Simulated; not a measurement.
# BClFH3O2: the cost of one run

Program: an electronic-structure code. Level of theory: RKS CAM-B3LYP-D4/def2-SVP. These are calculated values, not measurements.

**1. The starting structure**

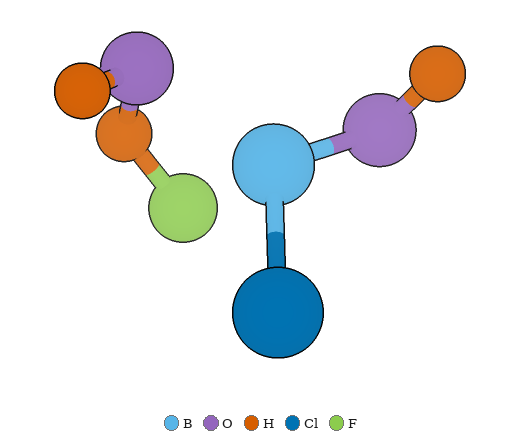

Start, viewed from a chosen angle; boron blue, oxygen purple, hydrogen orange, chlorine blue, fluorine green.

As a file:

```xyz
8

B     0.0000    0.0000    0.0000
O     0.0000    0.0000    1.7600
H    -0.9095   -0.2814    2.0971
O     1.2211    0.0000   -0.7050
H     1.5209   -0.9519   -0.8599
Cl   -1.6108    0.0000   -0.9300
F     0.0726    1.5356    0.5108
H     0.0505    1.0680    1.4702
```

**2. Pulling towards end A**

Springs on the bonds that form and break draw the guess towards this end; the thresholds are loose.

input.yaml reads:

```yaml
crystal:
  periodic: [false, false, false]
  atoms:
    - { symbol: B, position_ang: [0.0, 0.0, 0.0] }
    - { symbol: O, position_ang: [0.0, 0.0, 1.76] }
    - { symbol: H, position_ang: [-0.9095, -0.2814, 2.0971] }
    - { symbol: O, position_ang: [1.2211, 0.0, -0.705] }
    - { symbol: H, position_ang: [1.5209, -0.9519, -0.8599] }
    - { symbol: Cl, position_ang: [-1.6108, 0.0, -0.93] }
    - { symbol: F, position_ang: [0.0726, 1.5356, 0.5108] }
    - { symbol: H, position_ang: [0.0505, 1.068, 1.4702] }
basis:
  gaussian: { orbitals: def2-SVP }
hamiltonian:
  xc: cam_b3lyp
  dispersion: d4
relax:
  f_tol: 0.15
  max_steps: 25
  restrain:
    - { distance: [0, 6], at: 2.52, k: 30.0 }
    - { distance: [7, 1], at: 2.21, k: 30.0 }
    - { distance: [0, 1], at: 1.41, k: 30.0 }
    - { distance: [7, 6], at: 0.92, k: 30.0 }
```

Started as:

```console
dft run input.yaml --threads 4 --pin off --max-ram 5120MiB --backend cpu --events-out ev --progress --plain --runs-dir out
```

Q: Estimate wall time and peak memory on 4 threads of Arm Neoverse V1, shared host.

About 19 s, with a peak of 0.2 GiB.
